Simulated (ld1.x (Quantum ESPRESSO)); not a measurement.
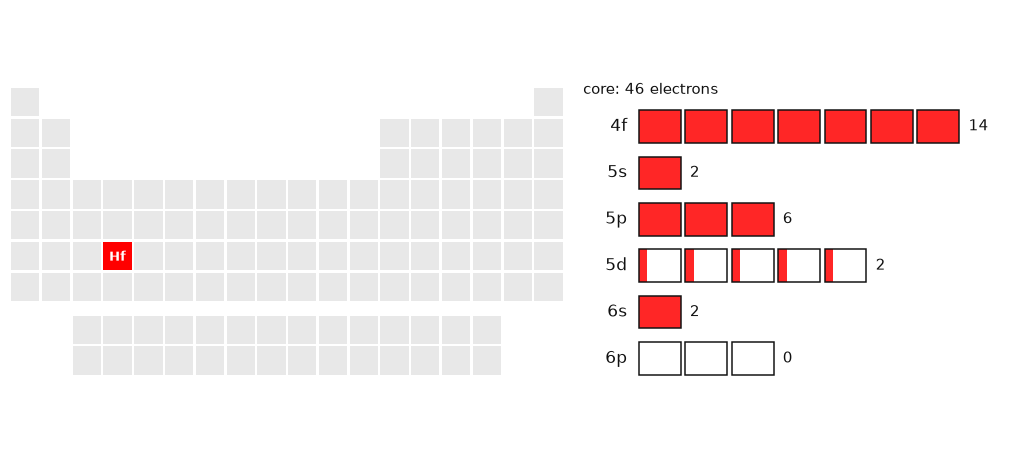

Left, the place of hafnium in the periodic table; right, the valence shells of the reference configuration: a box for each of the 2l + 1 orbitals, shaded by the share of the shell that is filled, with the electron count at the right.

# Pseudopotential generation for Hf (part 1 of 2)

- system: hafnium (Hf, Z = 72), core [Kr] 4d10, reference valence 4f14 5s2 5p6 5d2 6s2 6p0, valence charge 26.
- method: PAW potential, PBE, fully relativistic, made with ld1.x (Quantum ESPRESSO) 7.5

### Input
```
 &input
   title='Hf', zed=72., rel=2, dft='PBE', iswitch=3,
   config='[Xe] 4f14 5d2 6s2 6p0', rel_dist='average',
   nld=7, rlderiv=3.45, eminld=-7.0, emaxld=5.0, deld=0.02
 /
 &inputp
   pseudotype=3, lpaw=.true., tm=.true., lloc=-1, rcloc=1.35,
   nlcc=.false.,
   which_augfun='PSQ', rmatch_augfun_nc=.true.,
   file_pseudopw='Hf.UPF', file_wfcaegen='ae.wfc', file_wfcncgen='nc.wfc', file_beta='beta', file_chi='chi', file_wfcusgen='us.wfc'
 /
8
5S  1  0   2.00   0.00  1.45  1.65  0.0
6S  2  0   2.00   0.00  1.45  1.65  0.0
5P  2  1   6.00   0.00  2.10  3.18  0.0
6P  3  1   0.00   0.00  2.10  3.18  0.0
5D  3  2   2.00   0.00  1.85  2.45  0.0
5D  3  2   0.00   1.55  1.85  2.45  0.0
4F  4  3  14.00   0.00  0.70  0.90  0.0
4F  4  3   0.00   2.75  0.70  0.90  0.0
 &test
   configts(1)='4f14 5s2 5p6 5d2 6s2 6p0'
 /
```

### Input of the test run
```
 &input
   title='Hf', zed=72., rel=2, dft='PBE', iswitch=2,
   config='[Xe] 4f14 5d2 6s2 6p0', rel_dist='average'
 /
 &test
   file_pseudo='Hf.UPF', nconf=8,
   configts(1)='4f14 5s2 5p6 5d2 6s2 6p0',
   configts(2)='4f14 5s2 5p6 5d2 6s1 6p0',
   configts(3)='4f14 5s2 5p6 5d2 6s0 6p0',
   configts(4)='4f14 5s2 5p6 5d1 6s0 6p0',
   configts(5)='4f14 5s2 5p6 5d1 6s2 6p0',
   configts(6)='4f14 5s2 5p6 5d2 6s1.5 6p0',
   configts(7)='4f14 5s2 5p6 5d3 6s1 6p0',
   configts(8)='4f14 5s1 5p6 5d2 6s2 6p0'
 /
```

Command:
```bash
ld1.x < Hf.in > Hf.out
```

### Log
```
     Program LD1 v.7.5
     --------------------------- All-electron run ----------------------------

     Hf
     dirac relativistic calculation

     atomic number is 72.00
     dft =PBE   lsd =0 sic =0 latt =0  beta=0.20 tr2=1.0E-14
     Exchange-correlation= PBE
                           (   1   4   3   4   0   0   0)
     mesh =1271 r(mesh) =  99.31870 a.u. xmin = -7.00 dx = 0.01250
     1 Ry =  13.60569312 eV, c = 137.03599908

     n l j   nl                  e(Ry)          e(Ha)          e(eV)
     Spin orbit split results
     1 0 0.5 1S 1( 2.00)     -4792.2033     -2396.1016    -65201.2471
     2 0 0.5 2S 1( 2.00)      -819.0143      -409.5072    -11143.2574
     2 1 0.5 2P 1( 2.00)      -782.1419      -391.0709    -10641.5825
     2 1 1.5 2P 1( 4.00)      -694.5347      -347.2673     -9449.6257
     3 0 0.5 3S 1( 2.00)      -186.6039       -93.3019     -2538.8748
     3 1 0.5 3P 1( 2.00)      -170.2746       -85.1373     -2316.7039
     3 1 1.5 3P 1( 4.00)      -151.4998       -75.7499     -2061.2593
     4 0 0.5 4S 1( 2.00)       -37.5930       -18.7965      -511.4792
     4 1 0.5 4P 1( 2.00)       -30.9054       -15.4527      -420.4898
     4 1 1.5 4P 1( 4.00)       -26.6095       -13.3048      -362.0408
     3 2 1.5 3D 1( 4.00)      -123.8959       -61.9480     -1685.6899
     3 2 2.5 3D 1( 6.00)      -119.8018       -59.9009     -1629.9859
     5 0 0.5 5S 1( 2.00)        -4.9143        -2.4572       -66.8625
     5 1 0.5 5P 1( 2.00)        -3.0241        -1.5121       -41.1450
     5 1 1.5 5P 1( 4.00)        -2.4532        -1.2266       -33.3773
     4 2 1.5 4D 1( 4.00)       -15.6282        -7.8141      -212.6332
     4 2 2.5 4D 1( 6.00)       -14.8416        -7.4208      -201.9309
     4 3 2.5 4F 1( 6.00)        -1.3050        -0.6525       -17.7557
     4 3 3.5 4F 1( 8.00)        -1.1769        -0.5884       -16.0120
     5 2 1.5 5D 1( 0.80)        -0.2180        -0.1090        -2.9665
     5 2 2.5 5D 1( 1.20)        -0.1851        -0.0925        -2.5182
     6 0 0.5 6S 1( 2.00)        -0.3756        -0.1878        -5.1104
     6 1 0.5 6P 1( 0.00)        -0.1235        -0.0618        -1.6804
     6 1 1.5 6P 1( 0.00)        -0.0952        -0.0476        -1.2957
     Averaged results
     1 0     1S 1( 2.00)     -4792.2033     -2396.1016    -65201.2471
     2 0     2S 1( 2.00)      -819.0143      -409.5072    -11143.2574
     2 1     2P 1( 6.00)      -723.7371      -361.8685     -9846.9446
     3 0     3S 1( 2.00)      -186.6039       -93.3019     -2538.8748
     3 1     3P 1( 6.00)      -157.7580       -78.8790     -2146.4075
     4 0     4S 1( 2.00)       -37.5930       -18.7965      -511.4792
     4 1     4P 1( 6.00)       -28.0415       -14.0207      -381.5238
     3 2     3D 1(10.00)      -121.4394       -60.7197     -1652.2675
     5 0     5S 1( 2.00)        -4.9143        -2.4572       -66.8625
     5 1     5P 1( 6.00)        -2.6435        -1.3217       -35.9665
     4 2     4D 1(10.00)       -15.1563        -7.5781      -206.2118
     4 3     4F 1(14.00)        -1.2318        -0.6159       -16.7593
     5 2     5D 1( 2.00)        -0.1983        -0.0991        -2.6975
     6 0     6S 1( 2.00)        -0.3756        -0.1878        -5.1104
     6 1     6P 1( 0.00)        -0.1047        -0.0523        -1.4240

     final scf error:  8.2E-15 reached in  26 iterations

     Etot =  -30195.380863 Ry,  -15097.690431 Ha, -410829.085752 eV

     Ekin =   33784.164166 Ry,   16892.082083 Ha,  459656.970059 eV
     Encl =  -75208.267360 Ry,  -37604.133680 Ha,-1023260.606015 eV
     Eh   =   11848.111250 Ry,    5924.055625 Ha,  161201.765751 eV
     Exc  =    -619.388918 Ry,    -309.694459 Ha,   -8427.215546 eV

     normalization and overlap integrals

     s(1S/1S) =  1.000000  <r> =   0.0190  <r2> =    0.0005  r(max) =   0.0120
     s(2S/2S) =  1.000000  <r> =   0.0798  <r2> =    0.0076  r(max) =   0.0679
     s(2P/2P) =  1.000000  <r> =   0.0661  <r2> =    0.0054  r(max) =   0.0516
     s(2P/2P) =  1.000000  <r> =   0.0738  <r2> =    0.0066  r(max) =   0.0577
     s(3S/3S) =  1.000000  <r> =   0.2081  <r2> =    0.0497  r(max) =   0.1917
     s(3P/3P) =  1.000000  <r> =   0.1981  <r2> =    0.0457  r(max) =   0.1801
     s(3P/3P) =  1.000000  <r> =   0.2125  <r2> =    0.0524  r(max) =   0.1941
     s(4S/4S) =  1.000000  <r> =   0.4681  <r2> =    0.2477  r(max) =   0.4375
     s(4P/4P) =  1.000000  <r> =   0.4746  <r2> =    0.2567  r(max) =   0.4375
     s(4P/4P) =  1.000000  <r> =   0.5075  <r2> =    0.2932  r(max) =   0.4657
     s(3D/3D) =  1.000000  <r> =   0.1863  <r2> =    0.0408  r(max) =   0.1531
     s(3D/3D) =  1.000000  <r> =   0.1908  <r2> =    0.0426  r(max) =   0.1570
     s(5S/5S) =  1.000000  <r> =   1.1358  <r2> =    1.4524  r(max) =   1.0109
     s(5P/5P) =  1.000000  <r> =   1.2667  <r2> =    1.8245  r(max) =   1.1033
     s(5P/5P) =  1.000000  <r> =   1.3771  <r2> =    2.1599  r(max) =   1.1893
     s(4D/4D) =  1.000000  <r> =   0.5285  <r2> =    0.3244  r(max) =   0.4657
     s(4D/4D) =  1.000000  <r> =   0.5400  <r2> =    0.3385  r(max) =   0.4775
     s(4F/4F) =  1.000000  <r> =   0.6707  <r2> =    0.5827  r(max) =   0.4542
     s(4F/4F) =  1.000000  <r> =   0.6836  <r2> =    0.6079  r(max) =   0.4599
     s(5D/5D) =  1.000000  <r> =   2.4371  <r2> =    7.4458  r(max) =   1.6667
     s(5D/5D) =  1.000000  <r> =   2.5725  <r2> =    8.3462  r(max) =   1.7304
     s(6S/6S) =  1.000000  <r> =   3.4513  <r2> =   13.5983  r(max) =   2.8888
     s(6P/6P) =  1.000000  <r> =   4.7785  <r2> =   26.6565  r(max) =   3.8032
     s(6P/6P) =  1.000000  <r> =   5.2802  <r2> =   32.5813  r(max) =   4.1509

     ------------------------ End of All-electron run ------------------------

     --------------------- Generating PAW atomic setup --------------------

      Generating local potential from pseudized AE potential:
      Matching radius rcloc =   1.3500

      Local pseudo, rcloc= 1.348 Estimated cut-off energy=    13.74 Ry

      Computing core charge for PAW:

       r > 0.37 : true rho core
       r < 0.37 : rho core = a sin(br)/r    a= 118.91  b=   4.61

      Integrated core pseudo-charge :  21.95

     Fully relativistic calculation: |psi|^2

     Wfc 5S LC norm =  0.99962924 SC norm =  0.00037076 missing  0.00000000
     Speed at rcutus      0.723 a.u.,  v/c =  0.005277,  (v/c)^2 = -0.00002785

     Wfc 6S LC norm =  0.99996083 SC norm =  0.00003760 missing  0.00000157
     Speed at rcutus      0.381 a.u.,  v/c =  0.002782,  (v/c)^2 =  0.00000774

     Wfc 5P LC norm =  0.99970316 SC norm =  0.00029684 missing  0.00000000
     Speed at rcutus      0.116 a.u.,  v/c =  0.000843,  (v/c)^2 = -0.00000071

     Wfc 5P LC norm =  0.99974700 SC norm =  0.00025298 missing  0.00000002
     Speed at rcutus      0.148 a.u.,  v/c =  0.001083,  (v/c)^2 = -0.00000117

     Wfc 6P LC norm =  0.99998062 SC norm =  0.00001925 missing  0.00000013
     Speed at rcutus      0.368 a.u.,  v/c =  0.002688,  (v/c)^2 =  0.00000722

     Wfc 6P LC norm =  0.99998410 SC norm =  0.00001349 missing  0.00000242
     Speed at rcutus      0.330 a.u.,  v/c =  0.002408,  (v/c)^2 =  0.00000580

     Wfc 5D LC norm =  0.99991257 SC norm =  0.00008742 missing  0.00000001
     Speed at rcutus      0.577 a.u.,  v/c =  0.004207,  (v/c)^2 =  0.00001770

     Wfc 5D LC norm =  0.99992087 SC norm =  0.00007721 missing  0.00000192
     Speed at rcutus      0.587 a.u.,  v/c =  0.004286,  (v/c)^2 =  0.00001837

     Wfc 4F LC norm =  0.99915611 SC norm =  0.00084389 missing  0.00000000
     Speed at rcutus      2.813 a.u.,  v/c =  0.020525,  (v/c)^2 =  0.00042127

     Wfc 4F LC norm =  0.99917705 SC norm =  0.00082294 missing  0.00000000
     Speed at rcutus      2.857 a.u.,  v/c =  0.020848,  (v/c)^2 =  0.00043462
      Wfc-us  5S rcutus= 1.646  Estimated cut-off energy=    19.79 Ry
      Wfc-us  6S rcutus= 1.646  Estimated cut-off energy=    38.39 Ry
      Wfc-us  5P rcutus= 3.153  Estimated cut-off energy=     9.26 Ry
      Wfc-us  5P rcutus= 3.153  Estimated cut-off energy=     9.11 Ry
      Wfc-us  6P rcutus= 3.153  Estimated cut-off energy=     7.24 Ry
      Wfc-us  6P rcutus= 3.153  Estimated cut-off energy=     7.08 Ry
      Wfc-us  5D rcutus= 2.456  Estimated cut-off energy=    18.96 Ry
      Wfc-us  5D rcutus= 2.456  Estimated cut-off energy=    18.88 Ry
      Wfc-us  5D rcutus= 2.456  Estimated cut-off energy=    33.36 Ry
      Wfc-us  5D rcutus= 2.456  Estimated cut-off energy=    32.73 Ry
      Wfc-us  4F rcutus= 0.903  Estimated cut-off energy=   193.90 Ry
      Wfc-us  4F rcutus= 0.903  Estimated cut-off energy=   193.69 Ry
      Wfc-us  4F rcutus= 0.903  Estimated cut-off energy=   273.35 Ry
      Wfc-us  4F rcutus= 0.903  Estimated cut-off energy=   265.43 Ry

     Required augmentation: PSQ   radius:    3.180000

     Q pseudized with Bessel functions
     Expected ecutrho=    1179.4066 due to l1=  3   l2=  3

     Estimated PAW energy =-1156.398217 Ryd

     The PAW screened D coefficients
    16.72335     5.79627     0.00000     0.00000     0.00000     0.00000
     0.00000     0.00000     0.00000     0.00000     0.00000     0.00000
     0.00000     0.00000
     5.79627     2.01550     0.00000     0.00000     0.00000     0.00000
     0.00000     0.00000     0.00000     0.00000     0.00000     0.00000
     0.00000     0.00000
     0.00000     0.00000    -2.62352     0.00000    -0.29649     0.00000
     0.00000     0.00000     0.00000     0.00000     0.00000     0.00000
     0.00000     0.00000
     0.00000     0.00000     0.00000    -1.83801     0.00000    -0.26101
     0.00000     0.00000     0.00000     0.00000     0.00000     0.00000
     0.00000     0.00000
     0.00000     0.00000    -0.29649     0.00000     0.17316     0.00000
     0.00000     0.00000     0.00000     0.00000     0.00000     0.00000
     0.00000     0.00000
     0.00000     0.00000     0.00000    -0.26101     0.00000     0.09065
     0.00000     0.00000     0.00000     0.00000     0.00000     0.00000
     0.00000     0.00000
     0.00000     0.00000     0.00000     0.00000     0.00000     0.00000
     0.09782     0.00000     0.42008     0.00000     0.00000     0.00000
     0.00000     0.00000
     0.00000     0.00000     0.00000     0.00000     0.00000     0.00000
     0.00000     0.11966     0.00000     0.37685     0.00000     0.00000
     0.00000     0.00000
     0.00000     0.00000     0.00000     0.00000     0.00000     0.00000
     0.42008     0.00000     0.39353     0.00000     0.00000     0.00000
     0.00000     0.00000
     0.00000     0.00000     0.00000     0.00000     0.00000     0.00000
     0.00000     0.37685     0.00000     0.39462     0.00000     0.00000
     0.00000     0.00000
     0.00000     0.00000     0.00000     0.00000     0.00000     0.00000
     0.00000     0.00000     0.00000     0.00000    -9.37426     0.00000
    -5.28841     0.00000
     0.00000     0.00000     0.00000     0.00000     0.00000     0.00000
     0.00000     0.00000     0.00000     0.00000     0.00000    -9.24170
     0.00000    -5.16590
     0.00000     0.00000     0.00000     0.00000     0.00000     0.00000
     0.00000     0.00000     0.00000     0.00000    -5.28841     0.00000
    -3.35021     0.00000
     0.00000     0.00000     0.00000     0.00000     0.00000     0.00000
     0.00000     0.00000     0.00000     0.00000     0.00000    -5.16590
     0.00000    -3.14145

     The PAW descreened D coefficients (US)
     0.93153    -0.08777     0.00000     0.00000     0.00000     0.00000
     0.00000     0.00000     0.00000     0.00000     0.00000     0.00000
     0.00000     0.00000
    -0.08777    -6.24021     0.00000     0.00000     0.00000     0.00000
     0.00000     0.00000     0.00000     0.00000     0.00000     0.00000
     0.00000     0.00000
     0.00000     0.00000     8.79393     0.00000     2.64918     0.00000
     0.00000     0.00000     0.00000     0.00000     0.00000     0.00000
     0.00000     0.00000
     0.00000     0.00000     0.00000     6.96793     0.00000     1.21214
     0.00000     0.00000     0.00000     0.00000     0.00000     0.00000
     0.00000     0.00000
     0.00000     0.00000     2.64918     0.00000     0.72604     0.00000
     0.00000     0.00000     0.00000     0.00000     0.00000     0.00000
     0.00000     0.00000
     0.00000     0.00000     0.00000     1.21214     0.00000     0.62841
     0.00000     0.00000     0.00000     0.00000     0.00000     0.00000
     0.00000     0.00000
     0.00000     0.00000     0.00000     0.00000     0.00000     0.00000
    -0.01495     0.00000     1.21866     0.00000     0.00000     0.00000
     0.00000     0.00000
     0.00000     0.00000     0.00000     0.00000     0.00000     0.00000
     0.00000    -0.18986     0.00000     0.95305     0.00000     0.00000
     0.00000     0.00000
     0.00000     0.00000     0.00000     0.00000     0.00000     0.00000
     1.21866     0.00000     0.75164     0.00000     0.00000     0.00000
     0.00000     0.00000
     0.00000     0.00000     0.00000     0.00000     0.00000     0.00000
     0.00000     0.95305     0.00000     0.69746     0.00000     0.00000
     0.00000     0.00000
     0.00000     0.00000     0.00000     0.00000     0.00000     0.00000
     0.00000     0.00000     0.00000     0.00000     2.27617     0.00000
     2.06587     0.00000
     0.00000     0.00000     0.00000     0.00000     0.00000     0.00000
     0.00000     0.00000     0.00000     0.00000     0.00000     2.03808
     0.00000     2.06884
     0.00000     0.00000     0.00000     0.00000     0.00000     0.00000
     0.00000     0.00000     0.00000     0.00000     2.06587     0.00000
     1.39700     0.00000
     0.00000     0.00000     0.00000     0.00000     0.00000     0.00000
     0.00000     0.00000     0.00000     0.00000     0.00000     2.06884
     0.00000     1.59921

     ------------------- End of pseudopotential generation -------------------
```

(Continued in part 2.) Outcome of the run: generated; ld1.x warns of wrong node counts.

Timing: the run behind this took 4 s on one thread (processor not recorded).
